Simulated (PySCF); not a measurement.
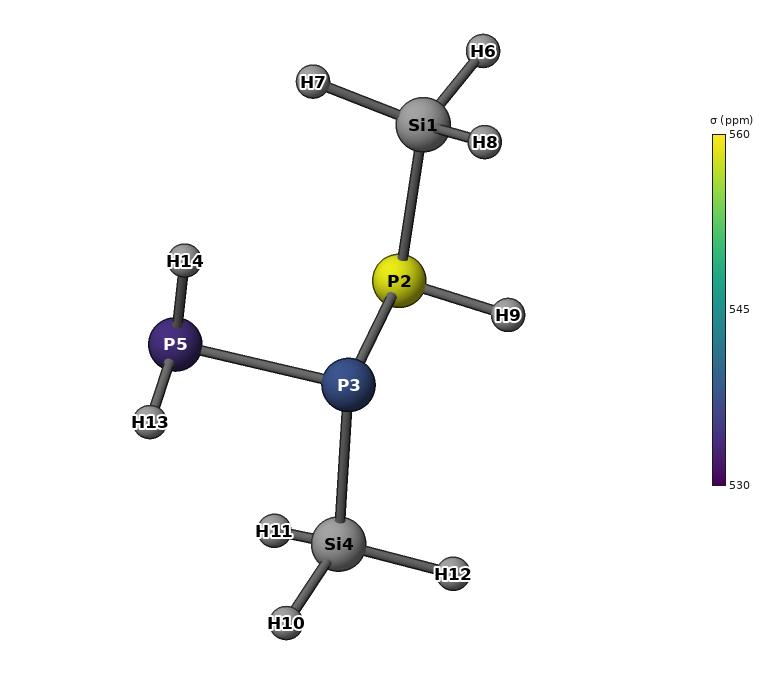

Atoms are coloured by their isotropic NMR shieldings (P only, the others grey). The computed structure is the end point of a GFN2-xTB optimisation. No frequency run is at hand to confirm it as a minimum. Properties computed with GIAO PBE0/pcSseg-1 NMR shielding, non-relativistic, gas phase (PySCF 2.14.0).

List the isotropic NMR shieldings of the P atoms.

| atom | σ (ppm) |
| --- | --- |
| P2 | 558.7 |
| P3 | 537.5 |
| P5 | 534.2 |

The geometry is semi-empirical. Around P, Si such bond lengths and angles can be off by a tenth of an ångström or more and by several degrees, and values that hang on the shape move with them.

The PBE0/pcSseg-1 NMR shielding run behind this (14 atoms in its input) took 19 s (wall time) on one thread (processor not recorded).
